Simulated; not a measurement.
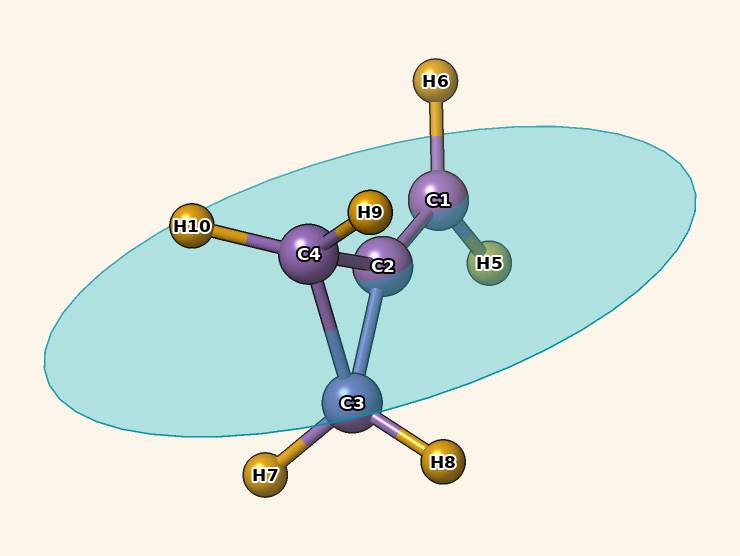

A disc through the centre of mass is drawn in. Distant atoms are faded towards the background colour. The geometry was computed by an optimisation with PBE-D4/def2-SVP. No frequency run is at hand to confirm it as a minimum.

Is the plane of the disc a mirror plane of the structure?

Answer. Yes. The reflection leaves C1, C2 in place and moves C3 ↔ C4; H5 ↔ H6; H7 ↔ H10; H8 ↔ H9. The point group is C2v.

The calculation behind this (10 atoms in its input) took 4.5 s of wall time on 4 threads of Arm Neoverse V1. The host was shared, so the time is rough. The program was a development build.
